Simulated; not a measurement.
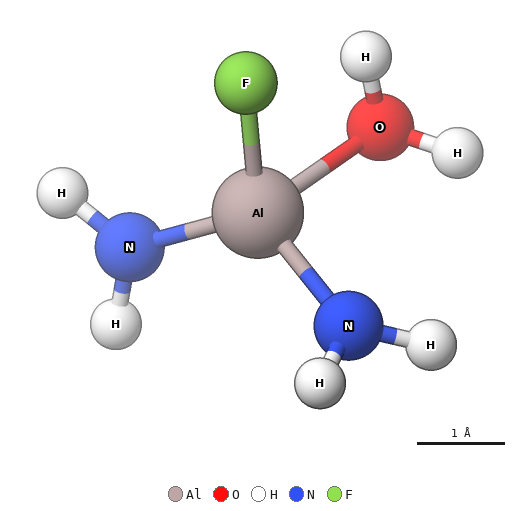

*The structure as given in the input (ball-and-stick view, seen at a tilt). Sticks mark near contacts.*

Bond lengths as drawn: Al–F 1.70 Å, Al–N 1.78 to 1.80 Å, Al–O 2.03 Å, H–N 1.01 Å and H–O 0.97 to 0.98 Å.

Molecular dynamics, with input and output: AlN$_{2}$H$_{6}$OF (part 1 of 4)

System: AlN$_{2}$H$_{6}$OF.
Method: RKS PBE0/6-31G*.

It belongs to a series of runs on one base structure; here: dynamics from the highest image of the converged band.

Input
```yaml
crystal:
  periodic: [false, false, false]
  atoms:
    - { symbol: Al, position_ang: [0.051585, 0.605411, -0.140634] }
    - { symbol: O, position_ang: [-0.135815, -0.113713, 1.752476] }
    - { symbol: H, position_ang: [-1.0408, -0.412841, 1.923886] }
    - { symbol: "N", position_ang: [1.598514, 0.207931, -0.929509] }
    - { symbol: H, position_ang: [1.73156, -0.585281, -1.539062] }
    - { symbol: H, position_ang: [2.461397, 0.719001, -0.814435] }
    - { symbol: "N", position_ang: [-1.496596, -0.021754, -0.804071] }
    - { symbol: H, position_ang: [-2.148037, -0.660418, -0.373295] }
    - { symbol: H, position_ang: [-1.824864, 0.216358, -1.729207] }
    - { symbol: F, position_ang: [0.116517, 2.109419, 0.653245] }
    - { symbol: H, position_ang: [-0.07446, 0.794384, 2.111405] }
basis:
  gaussian: { orbitals: "6-31G*" }
hamiltonian:
  xc: pbe0
md:
  timestep: 0.5
  n_steps: 200
  ensemble: nve
  temperature: 100.0
  initial_velocities: maxwell_boltzmann
  seed: 3284
```

Hardware: 2 threads of Arm Neoverse V2, 24 GiB of memory available, shared host.

Command:
```bash
dft run input.yaml --threads 2 --pin off --max-ram 3072MiB --backend cpu --events-out ev --progress --plain --runs-dir out
```

The program's output
```
Engine: dft, aarch64-unknown-linux-gnu
Functional definition: PBE0
  parameter a = 0.25
  parameter kappa = 0.804
  parameter beta = 0.06672455060314922
  exchange = (1 - a)*pbe_x(kappa = kappa, mu = beta*pi^2/3) + a*exact_x
  correlation = pbe_c(beta = beta)
964 factors; integrals over basis functions are off by at most 3.6e-4 eV
mean field evaluation 1: about -14417.0227 eV, gradient 8.7e1 eV
mean field evaluation 2: about -14404.4006 eV, gradient 1.1e2 eV
mean field evaluation 4: about -14430.7616 eV, gradient 5.6e0 eV
mean field evaluation 8: about -14430.8308 eV, gradient 1.3e-1 eV
mean field evaluation 16: about -14430.8308 eV, gradient 1.7e-5 eV
mean field -14430.83083905 eV, -530.3232517665 hartree, gradient 1.7e-5 eV, S^2 0.000000; 0 other end points of the search recorded, 0 dependent functions left out
the calculation of the forces begins
reference -14430.83087572 eV, -530.3232531142 hartree; 25, 25 occupied and 66, 66 virtual orbitals, 964 factors
md step     0: t =     0.00 fs  T =   100.0 K  F+E_penalty+E_count = -14430.83083905 eV  E_kin = 0.116334 eV  conserved = -14430.71450505 eV  (26 SCF iters)
these checks for a lower state are left out or cut short: starts, cluster_reference, orbital_swaps, neighbouring_geometries, increment
964 factors; integrals over basis functions are off by at most 3.5e-4 eV
mean field -14430.82839042 eV, -530.3231617812 hartree, gradient 6.0e-6 eV, S^2 0.000000; 0 other end points of the search recorded, 0 dependent functions left out
the calculation of the forces begins
reference -14430.82842711 eV, -530.3231631293 hartree; 25, 25 occupied and 66, 66 virtual orbitals, 964 factors
md step     1: t =     0.50 fs  T =    97.9 K  F+E_penalty+E_count = -14430.82839042 eV  E_kin = 0.113948 eV  conserved = -14430.71444205 eV  (30 SCF iters)
[... from here on the SCF iterations and repeated set-up lines of each step are left out, up to the last step ...]
md step     2: t =     1.00 fs  T =    92.8 K  F+E_penalty+E_count = -14430.82226360 eV  E_kin = 0.107998 eV  conserved = -14430.71426532 eV  (24 SCF iters)
md step     3: t =     1.50 fs  T =    87.0 K  F+E_penalty+E_count = -14430.81521264 eV  E_kin = 0.101155 eV  conserved = -14430.71405752 eV  (24 SCF iters)
md step     4: t =     2.00 fs  T =    83.0 K  F+E_penalty+E_count = -14430.81043941 eV  E_kin = 0.096510 eV  conserved = -14430.71392929 eV  (23 SCF iters)
md step     5: t =     2.50 fs  T =    82.5 K  F+E_penalty+E_count = -14430.80991039 eV  E_kin = 0.095958 eV  conserved = -14430.71395261 eV  (23 SCF iters)
md step     6: t =     3.00 fs  T =    85.2 K  F+E_penalty+E_count = -14430.81327248 eV  E_kin = 0.099160 eV  conserved = -14430.71411247 eV  (23 SCF iters)
md step     7: t =     3.50 fs  T =    89.2 K  F+E_penalty+E_count = -14430.81807640 eV  E_kin = 0.103759 eV  conserved = -14430.71431772 eV  (22 SCF iters)
md step     8: t =     4.00 fs  T =    91.7 K  F+E_penalty+E_count = -14430.82115234 eV  E_kin = 0.106691 eV  conserved = -14430.71446085 eV  (23 SCF iters)
md step     9: t =     4.50 fs  T =    90.9 K  F+E_penalty+E_count = -14430.82025403 eV  E_kin = 0.105775 eV  conserved = -14430.71447865 eV  (23 SCF iters)
md step    10: t =     5.00 fs  T =    86.5 K  F+E_penalty+E_count = -14430.81505703 eV  E_kin = 0.100682 eV  conserved = -14430.71437460 eV  (23 SCF iters)
md step    11: t =     5.50 fs  T =    79.9 K  F+E_penalty+E_count = -14430.80713940 eV  E_kin = 0.092936 eV  conserved = -14430.71420345 eV  (22 SCF iters)
md step    12: t =     6.00 fs  T =    73.2 K  F+E_penalty+E_count = -14430.79915199 eV  E_kin = 0.085113 eV  conserved = -14430.71403885 eV  (23 SCF iters)
md step    13: t =     6.50 fs  T =    68.5 K  F+E_penalty+E_count = -14430.79366637 eV  E_kin = 0.079722 eV  conserved = -14430.71394411 eV  (23 SCF iters)
md step    14: t =     7.00 fs  T =    67.2 K  F+E_penalty+E_count = -14430.79216927 eV  E_kin = 0.078216 eV  conserved = -14430.71395319 eV  (23 SCF iters)
md step    15: t =     7.50 fs  T =    69.2 K  F+E_penalty+E_count = -14430.79451825 eV  E_kin = 0.080456 eV  conserved = -14430.71406257 eV  (23 SCF iters)
md step    16: t =     8.00 fs  T =    72.9 K  F+E_penalty+E_count = -14430.79899837 eV  E_kin = 0.084766 eV  conserved = -14430.71423230 eV  (23 SCF iters)
md step    17: t =     8.50 fs  T =    76.1 K  F+E_penalty+E_count = -14430.80296230 eV  E_kin = 0.088566 eV  conserved = -14430.71439623 eV  (24 SCF iters)
md step    18: t =     9.00 fs  T =    76.8 K  F+E_penalty+E_count = -14430.80388064 eV  E_kin = 0.089398 eV  conserved = -14430.71448218 eV  (24 SCF iters)
md step    19: t =     9.50 fs  T =    73.9 K  F+E_penalty+E_count = -14430.80046500 eV  E_kin = 0.086023 eV  conserved = -14430.71444249 eV  (24 SCF iters)
md step    20: t =    10.00 fs  T =    68.0 K  F+E_penalty+E_count = -14430.79338752 eV  E_kin = 0.079104 eV  conserved = -14430.71428368 eV  (24 SCF iters)
md step    21: t =    10.50 fs  T =    61.1 K  F+E_penalty+E_count = -14430.78514419 eV  E_kin = 0.071067 eV  conserved = -14430.71407727 eV  (27 SCF iters)
md step    22: t =    11.00 fs  T =    55.9 K  F+E_penalty+E_count = -14430.77892944 eV  E_kin = 0.064998 eV  conserved = -14430.71393149 eV  (23 SCF iters)
md step    23: t =    11.50 fs  T =    54.2 K  F+E_penalty+E_count = -14430.77698199 eV  E_kin = 0.063054 eV  conserved = -14430.71392845 eV  (22 SCF iters)
md step    24: t =    12.00 fs  T =    56.1 K  F+E_penalty+E_count = -14430.77934600 eV  E_kin = 0.065277 eV  conserved = -14430.71406938 eV  (23 SCF iters)
md step    25: t =    12.50 fs  T =    59.8 K  F+E_penalty+E_count = -14430.78385383 eV  E_kin = 0.069580 eV  conserved = -14430.71427337 eV  (23 SCF iters)
md step    26: t =    13.00 fs  T =    62.7 K  F+E_penalty+E_count = -14430.78734715 eV  E_kin = 0.072916 eV  conserved = -14430.71443145 eV  (23 SCF iters)
md step    27: t =    13.50 fs  T =    62.6 K  F+E_penalty+E_count = -14430.78734082 eV  E_kin = 0.072870 eV  conserved = -14430.71447078 eV  (23 SCF iters)
md step    28: t =    14.00 fs  T =    59.1 K  F+E_penalty+E_count = -14430.78316368 eV  E_kin = 0.068779 eV  conserved = -14430.71438507 eV  (23 SCF iters)
md step    29: t =    14.50 fs  T =    53.2 K  F+E_penalty+E_count = -14430.77609143 eV  E_kin = 0.061868 eV  conserved = -14430.71422355 eV  (23 SCF iters)
md step    30: t =    15.00 fs  T =    46.9 K  F+E_penalty+E_count = -14430.76860883 eV  E_kin = 0.054550 eV  conserved = -14430.71405867 eV  (23 SCF iters)
md step    31: t =    15.50 fs  T =    42.4 K  F+E_penalty+E_count = -14430.76328348 eV  E_kin = 0.049329 eV  conserved = -14430.71395482 eV  (23 SCF iters)
md step    32: t =    16.00 fs  T =    41.1 K  F+E_penalty+E_count = -14430.76174520 eV  E_kin = 0.047797 eV  conserved = -14430.71394837 eV  (23 SCF iters)
md step    33: t =    16.50 fs  T =    43.0 K  F+E_penalty+E_count = -14430.76410081 eV  E_kin = 0.050061 eV  conserved = -14430.71403973 eV  (23 SCF iters)
md step    34: t =    17.00 fs  T =    47.0 K  F+E_penalty+E_count = -14430.76892368 eV  E_kin = 0.054729 eV  conserved = -14430.71419491 eV  (23 SCF iters)
md step    35: t =    17.50 fs  T =    51.1 K  F+E_penalty+E_count = -14430.77379704 eV  E_kin = 0.059442 eV  conserved = -14430.71435466 eV  (24 SCF iters)
md step    36: t =    18.00 fs  T =    53.1 K  F+E_penalty+E_count = -14430.77625556 eV  E_kin = 0.061804 eV  conserved = -14430.71445201 eV  (24 SCF iters)
md step    37: t =    18.50 fs  T =    51.9 K  F+E_penalty+E_count = -14430.77483372 eV  E_kin = 0.060396 eV  conserved = -14430.71443792 eV  (24 SCF iters)
md step    38: t =    19.00 fs  T =    47.7 K  F+E_penalty+E_count = -14430.76980969 eV  E_kin = 0.055501 eV  conserved = -14430.71430912 eV  (24 SCF iters)
md step    39: t =    19.50 fs  T =    42.2 K  F+E_penalty+E_count = -14430.76322322 eV  E_kin = 0.049101 eV  conserved = -14430.71412179 eV  (23 SCF iters)
md step    40: t =    20.00 fs  T =    37.8 K  F+E_penalty+E_count = -14430.75798432 eV  E_kin = 0.044012 eV  conserved = -14430.71397220 eV  (23 SCF iters)
md step    41: t =    20.50 fs  T =    36.5 K  F+E_penalty+E_count = -14430.75639429 eV  E_kin = 0.042450 eV  conserved = -14430.71394388 eV  (23 SCF iters)
md step    42: t =    21.00 fs  T =    38.5 K  F+E_penalty+E_count = -14430.75888390 eV  E_kin = 0.044831 eV  conserved = -14430.71405291 eV  (22 SCF iters)
md step    43: t =    21.50 fs  T =    42.6 K  F+E_penalty+E_count = -14430.76377207 eV  E_kin = 0.049535 eV  conserved = -14430.71423690 eV  (22 SCF iters)
md step    44: t =    22.00 fs  T =    46.3 K  F+E_penalty+E_count = -14430.76820888 eV  E_kin = 0.053812 eV  conserved = -14430.71439661 eV  (23 SCF iters)
md step    45: t =    22.50 fs  T =    47.5 K  F+E_penalty+E_count = -14430.76968469 eV  E_kin = 0.055228 eV  conserved = -14430.71445678 eV  (27 SCF iters)
md step    46: t =    23.00 fs  T =    45.4 K  F+E_penalty+E_count = -14430.76720339 eV  E_kin = 0.052803 eV  conserved = -14430.71440035 eV  (23 SCF iters)
md step    47: t =    23.50 fs  T =    40.7 K  F+E_penalty+E_count = -14430.76157964 eV  E_kin = 0.047316 eV  conserved = -14430.71426397 eV  (23 SCF iters)
md step    48: t =    24.00 fs  T =    35.1 K  F+E_penalty+E_count = -14430.75489795 eV  E_kin = 0.040787 eV  conserved = -14430.71411054 eV  (22 SCF iters)
md step    49: t =    24.50 fs  T =    30.6 K  F+E_penalty+E_count = -14430.74954047 eV  E_kin = 0.035540 eV  conserved = -14430.71400022 eV  (23 SCF iters)
md step    50: t =    25.00 fs  T =    28.6 K  F+E_penalty+E_count = -14430.74723813 eV  E_kin = 0.033268 eV  conserved = -14430.71397048 eV  (22 SCF iters)
md step    51: t =    25.50 fs  T =    29.6 K  F+E_penalty+E_count = -14430.74846475 eV  E_kin = 0.034436 eV  conserved = -14430.71402876 eV  (23 SCF iters)
md step    52: t =    26.00 fs  T =    32.8 K  F+E_penalty+E_count = -14430.75231320 eV  E_kin = 0.038161 eV  conserved = -14430.71415247 eV  (23 SCF iters)
md step    53: t =    26.50 fs  T =    36.6 K  F+E_penalty+E_count = -14430.75685617 eV  E_kin = 0.042561 eV  conserved = -14430.71429539 eV  (23 SCF iters)
md step    54: t =    27.00 fs  T =    39.1 K  F+E_penalty+E_count = -14430.75988358 eV  E_kin = 0.045484 eV  conserved = -14430.71440003 eV  (24 SCF iters)
md step    55: t =    27.50 fs  T =    39.0 K  F+E_penalty+E_count = -14430.75980565 eV  E_kin = 0.045388 eV  conserved = -14430.71441767 eV  (23 SCF iters)
md step    56: t =    28.00 fs  T =    36.2 K  F+E_penalty+E_count = -14430.75640173 eV  E_kin = 0.042070 eV  conserved = -14430.71433192 eV  (24 SCF iters)
md step    57: t =    28.50 fs  T =    31.7 K  F+E_penalty+E_count = -14430.75104788 eV  E_kin = 0.036872 eV  conserved = -14430.71417583 eV  (24 SCF iters)
md step    58: t =    29.00 fs  T =    27.6 K  F+E_penalty+E_count = -14430.74617951 eV  E_kin = 0.032154 eV  conserved = -14430.71402551 eV  (23 SCF iters)
md step    59: t =    29.50 fs  T =    25.9 K  F+E_penalty+E_count = -14430.74411429 eV  E_kin = 0.030152 eV  conserved = -14430.71396221 eV  (23 SCF iters)
md step    60: t =    30.00 fs  T =    27.3 K  F+E_penalty+E_count = -14430.74582053 eV  E_kin = 0.031799 eV  conserved = -14430.71402167 eV  (23 SCF iters)
md step    61: t =    30.50 fs  T =    31.1 K  F+E_penalty+E_count = -14430.75038180 eV  E_kin = 0.036212 eV  conserved = -14430.71416958 eV  (23 SCF iters)
md step    62: t =    31.00 fs  T =    35.4 K  F+E_penalty+E_count = -14430.75551513 eV  E_kin = 0.041190 eV  conserved = -14430.71432497 eV  (23 SCF iters)
md step    63: t =    31.50 fs  T =    38.2 K  F+E_penalty+E_count = -14430.75879980 eV  E_kin = 0.044388 eV  conserved = -14430.71441133 eV  (22 SCF iters)
md step    64: t =    32.00 fs  T =    38.2 K  F+E_penalty+E_count = -14430.75885657 eV  E_kin = 0.044460 eV  conserved = -14430.71439614 eV  (23 SCF iters)
md step    65: t =    32.50 fs  T =    35.7 K  F+E_penalty+E_count = -14430.75587397 eV  E_kin = 0.041577 eV  conserved = -14430.71429698 eV  (23 SCF iters)
md step    66: t =    33.00 fs  T =    32.0 K  F+E_penalty+E_count = -14430.75136235 eV  E_kin = 0.037200 eV  conserved = -14430.71416256 eV  (23 SCF iters)
md step    67: t =    33.50 fs  T =    28.7 K  F+E_penalty+E_count = -14430.74740857 eV  E_kin = 0.033362 eV  conserved = -14430.71404704 eV  (23 SCF iters)
md step    68: t =    34.00 fs  T =    27.4 K  F+E_penalty+E_count = -14430.74582412 eV  E_kin = 0.031833 eV  conserved = -14430.71399092 eV  (23 SCF iters)
md step    69: t =    34.50 fs  T =    28.8 K  F+E_penalty+E_count = -14430.74749761 eV  E_kin = 0.033487 eV  conserved = -14430.71401096 eV  (27 SCF iters)
md step    70: t =    35.00 fs  T =    32.7 K  F+E_penalty+E_count = -14430.75212063 eV  E_kin = 0.038023 eV  conserved = -14430.71409811 eV  (23 SCF iters)
md step    71: t =    35.50 fs  T =    37.9 K  F+E_penalty+E_count = -14430.75833133 eV  E_kin = 0.044111 eV  conserved = -14430.71422031 eV  (23 SCF iters)
md step    72: t =    36.00 fs  T =    42.9 K  F+E_penalty+E_count = -14430.76422645 eV  E_kin = 0.049896 eV  conserved = -14430.71433072 eV  (24 SCF iters)
md step    73: t =    36.50 fs  T =    46.2 K  F+E_penalty+E_count = -14430.76810349 eV  E_kin = 0.053722 eV  conserved = -14430.71438183 eV  (24 SCF iters)
md step    74: t =    37.00 fs  T =    47.2 K  F+E_penalty+E_count = -14430.76919849 eV  E_kin = 0.054853 eV  conserved = -14430.71434534 eV  (24 SCF iters)
md step    75: t =    37.50 fs  T =    46.3 K  F+E_penalty+E_count = -14430.76810730 eV  E_kin = 0.053876 eV  conserved = -14430.71423109 eV  (24 SCF iters)
md step    76: t =    38.00 fs  T =    45.1 K  F+E_penalty+E_count = -14430.76660989 eV  E_kin = 0.052518 eV  conserved = -14430.71409148 eV  (24 SCF iters)
md step    77: t =    38.50 fs  T =    45.4 K  F+E_penalty+E_count = -14430.76685229 eV  E_kin = 0.052853 eV  conserved = -14430.71399940 eV  (23 SCF iters)
md step    78: t =    39.00 fs  T =    48.3 K  F+E_penalty+E_count = -14430.77023612 eV  E_kin = 0.056230 eV  conserved = -14430.71400606 eV  (23 SCF iters)
md step    79: t =    39.50 fs  T =    53.8 K  F+E_penalty+E_count = -14430.77664932 eV  E_kin = 0.062542 eV  conserved = -14430.71410752 eV  (23 SCF iters)
md step    80: t =    40.00 fs  T =    60.4 K  F+E_penalty+E_count = -14430.78452685 eV  E_kin = 0.070279 eV  conserved = -14430.71424823 eV  (22 SCF iters)
md step    81: t =    40.50 fs  T =    66.5 K  F+E_penalty+E_count = -14430.79169073 eV  E_kin = 0.077333 eV  conserved = -14430.71435775 eV  (23 SCF iters)
md step    82: t =    41.00 fs  T =    70.5 K  F+E_penalty+E_count = -14430.79642821 eV  E_kin = 0.082038 eV  conserved = -14430.71439023 eV  (23 SCF iters)
md step    83: t =    41.50 fs  T =    72.1 K  F+E_penalty+E_count = -14430.79821238 eV  E_kin = 0.083871 eV  conserved = -14430.71434119 eV  (23 SCF iters)
md step    84: t =    42.00 fs  T =    71.8 K  F+E_penalty+E_count = -14430.79779402 eV  E_kin = 0.083554 eV  conserved = -14430.71423963 eV  (23 SCF iters)
md step    85: t =    42.50 fs  T =    71.0 K  F+E_penalty+E_count = -14430.79676260 eV  E_kin = 0.082633 eV  conserved = -14430.71412952 eV  (23 SCF iters)
md step    86: t =    43.00 fs  T =    71.2 K  F+E_penalty+E_count = -14430.79685915 eV  E_kin = 0.082807 eV  conserved = -14430.71405165 eV  (23 SCF iters)
md step    87: t =    43.50 fs  T =    73.3 K  F+E_penalty+E_count = -14430.79932591 eV  E_kin = 0.085294 eV  conserved = -14430.71403178 eV  (23 SCF iters)
md step    88: t =    44.00 fs  T =    77.7 K  F+E_penalty+E_count = -14430.80448991 eV  E_kin = 0.090415 eV  conserved = -14430.71407500 eV  (23 SCF iters)
md step    89: t =    44.50 fs  T =    83.8 K  F+E_penalty+E_count = -14430.81167786 eV  E_kin = 0.097513 eV  conserved = -14430.71416516 eV  (24 SCF iters)
md step    90: t =    45.00 fs  T =    90.4 K  F+E_penalty+E_count = -14430.81947275 eV  E_kin = 0.105204 eV  conserved = -14430.71426891 eV  (24 SCF iters)
md step    91: t =    45.50 fs  T =    96.2 K  F+E_penalty+E_count = -14430.82624351 eV  E_kin = 0.111899 eV  conserved = -14430.71434500 eV  (30 SCF iters)
md step    92: t =    46.00 fs  T =   100.1 K  F+E_penalty+E_count = -14430.83079536 eV  E_kin = 0.116437 eV  conserved = -14430.71435839 eV  (27 SCF iters)
md step    93: t =    46.50 fs  T =   102.0 K  F+E_penalty+E_count = -14430.83290932 eV  E_kin = 0.118612 eV  conserved = -14430.71429757 eV  (30 SCF iters)
md step    94: t =    47.00 fs  T =   102.6 K  F+E_penalty+E_count = -14430.83350441 eV  E_kin = 0.119317 eV  conserved = -14430.71418693 eV  (30 SCF iters)
md step    95: t =    47.50 fs  T =   103.3 K  F+E_penalty+E_count = -14430.83425294 eV  E_kin = 0.120172 eV  conserved = -14430.71408080 eV  (29 SCF iters)
md step    96: t =    48.00 fs  T =   105.5 K  F+E_penalty+E_count = -14430.83675161 eV  E_kin = 0.122716 eV  conserved = -14430.71403597 eV  (29 SCF iters)
md step    97: t =    48.50 fs  T =   109.7 K  F+E_penalty+E_count = -14430.84166799 eV  E_kin = 0.127591 eV  conserved = -14430.71407714 eV  (29 SCF iters)
md step    98: t =    49.00 fs  T =   115.3 K  F+E_penalty+E_count = -14430.84837269 eV  E_kin = 0.134191 eV  conserved = -14430.71418159 eV  (28 SCF iters)
md step    99: t =    49.50 fs  T =   121.2 K  F+E_penalty+E_count = -14430.85528084 eV  E_kin = 0.140985 eV  conserved = -14430.71429551 eV  (29 SCF iters)
md step   100: t =    50.00 fs  T =   125.8 K  F+E_penalty+E_count = -14430.86066726 eV  E_kin = 0.146301 eV  conserved = -14430.71436644 eV  (29 SCF iters)
md step   101: t =    50.50 fs  T =   128.2 K  F+E_penalty+E_count = -14430.86347076 eV  E_kin = 0.149103 eV  conserved = -14430.71436826 eV  (29 SCF iters)
md step   102: t =    51.00 fs  T =   128.4 K  F+E_penalty+E_count = -14430.86370348 eV  E_kin = 0.149396 eV  conserved = -14430.71430747 eV  (28 SCF iters)
md step   103: t =    51.50 fs  T =   127.3 K  F+E_penalty+E_count = -14430.86236089 eV  E_kin = 0.148147 eV  conserved = -14430.71421339 eV  (29 SCF iters)
md step   104: t =    52.00 fs  T =   126.2 K  F+E_penalty+E_count = -14430.86096575 eV  E_kin = 0.146842 eV  conserved = -14430.71412348 eV  (29 SCF iters)
```

The PBE0/6-31G* dynamics run behind this (11 atoms in its input) needed 6.1 min of wall time on 2 threads of Arm Neoverse V2. The machine was shared with other jobs. The program was a development build.
